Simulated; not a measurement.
Consider K(111).

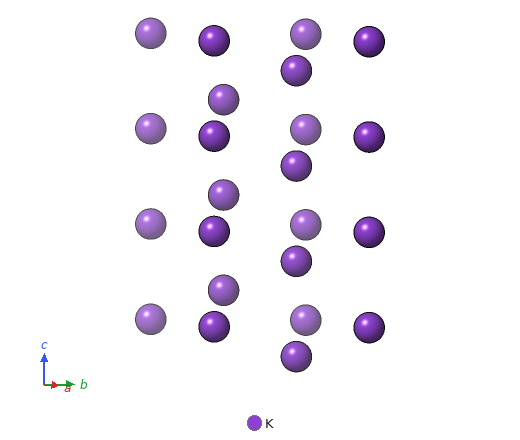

The structure (potassium purple). Some periodic images of atoms are drawn too.

The cell holds 11 atoms: 11 K. Its edges and angles: a = 7.396 Å, b = 7.396 Å, c = 33.098 Å, α = 90.0°, β = 90.0°, γ = 60.0°. Vacuum lies along c.

```xyz
11
Lattice="7.3963 0.0000 0.0000 3.6982 6.4054 0.0000 0.0000 0.0000 33.0977" Properties=species:S:1:pos:R:3
K     7.3963    4.2703    9.0000
K     0.0000    0.0000   10.5098
K     3.6982    2.1351   12.0195
K     7.3963    4.2703   13.5293
K     0.0000    0.0000   15.0391
K     3.6982    2.1351   16.5489
K     7.3963    4.2703   18.0586
K     0.0000    0.0000   19.5684
K     3.6982    2.1351   21.0782
K     7.3963    4.2703   22.5879
K     0.0000    0.0000   24.0977
```

Method: plane-wave DFT, PBE, built-in PAW. Settings: metal K, face 111, setting cutoff 200 eV.

Running mean over 1.51 Å of the planar mean; the ramp of the sawtooth is left out.

Give the electron's electrostatic potential energy less the Fermi level against z at this level of theory.

In the vacuum the potential turns flat, and its height over the Fermi level, 2.22 eV, is the work function of the face beside that plateau.

Table of electron's electrostatic potential energy less the Fermi level by z:

```
z (Å)  electron's electrostatic potential energy less the Fermi level (eV)
  5.0                                                                 2.20
  7.5                                                                 1.68
 10.0                                                               -0.782
 12.5                                                               -0.728
 15.0                                                               -0.722
 17.5                                                               -0.733
 20.0                                                               -0.728
 22.5                                                               -0.761
 25.0                                                                0.839
 27.5                                                                 2.18
```

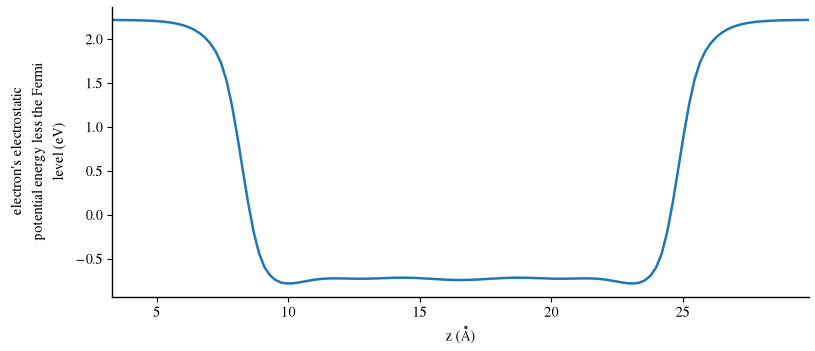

Electron's electrostatic potential energy less the Fermi level against z.

Measured cost of this study's runs, whether or not they are used above (SCF, PBE, K, 11 atoms):

| k-mesh | cutoff | hardware | runs | wall time |
| --- | --- | --- | --- | --- |
| 7×7×1 | 200 eV | 2 threads of Arm Neoverse N1, shared host | 1 | 69 s |
| 7×7×1 | 300 eV | 2 threads of Arm Neoverse N1, shared host | 1 | 2.1 min |
| 7×7×1 | 420 eV | 2 threads of Arm Neoverse N1, shared host | 5 | 3.1 to 4.3 min each |
| 7×7×1 | 600 eV | 2 threads of Arm Neoverse N1, shared host | 1 | 6.8 min |
| 1×1×1 | 420 eV | 2 threads of Arm Neoverse N1, overloaded host | 1 | 55 s |
| 2×2×1 | 420 eV | 2 threads of Arm Neoverse N1, overloaded host | 1 | 58 s |
| 5×5×1 | 420 eV | 2 threads of Arm Neoverse N1, shared host | 1 | 2.8 min |
| 10×10×1 | 420 eV | 2 threads of Arm Neoverse N1, shared host | 1 | 5.5 min |

[Logs are printed without paths, hosts, clocks, repeated set-up lines and the standing remarks that a program may print on its own settings, such as how far it seeks lower states.]

[Hosts, paths, dates, database ids (printed as entryN), source tags and the programs' standing remarks are cut or masked in the printed files.]

[Maps of the electrostatic potential energy from the program leave out the sawtooth potential of an applied field or a dipole correction, so their vacuum need not be flat; planar profiles and work functions include it.]
